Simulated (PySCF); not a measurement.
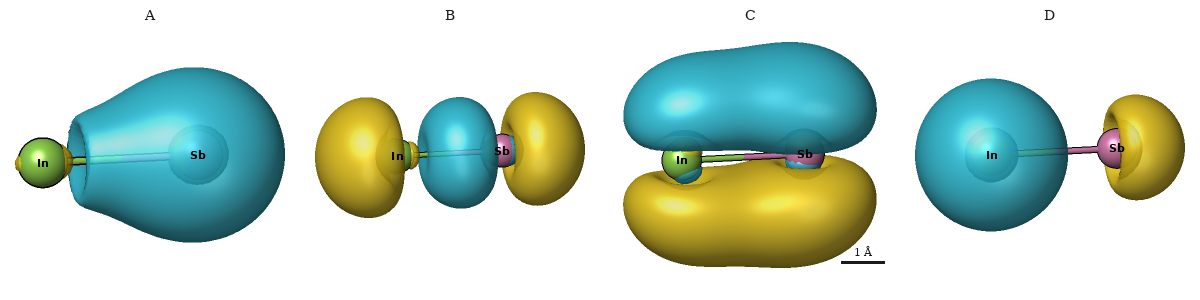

*InSb (triplet). Four frontier β-spin orbitals, each drawn at the value that holds 80 % of its norm (yellow and cyan are the two phases), in no order; of a degenerate pair one member is drawn.*

Core potentials replace the inner electrons of In and Sb.

Level of theory: PBE0/cc-pVTZ(-PP), non-relativistic Hamiltonian with scalar-relativistic core potentials where named, at a bond length of 2.955 Å (PySCF 2.14.0).

Name the orbitals and rank them from lowest to highest energy.

Orbital A: σ, occupied in this spin, −12.88 eV; mainly on Sb (90 %).
Orbital D: σ, occupied in this spin, −9.20 eV; mainly on In (80 %).
Orbital B: σ, occupied in this spin, −4.94 eV; shared between the atoms (In 45 %, Sb 55 %).
Orbital C: π, empty in this spin, −2.94 eV; bonding, with no node between the atoms.
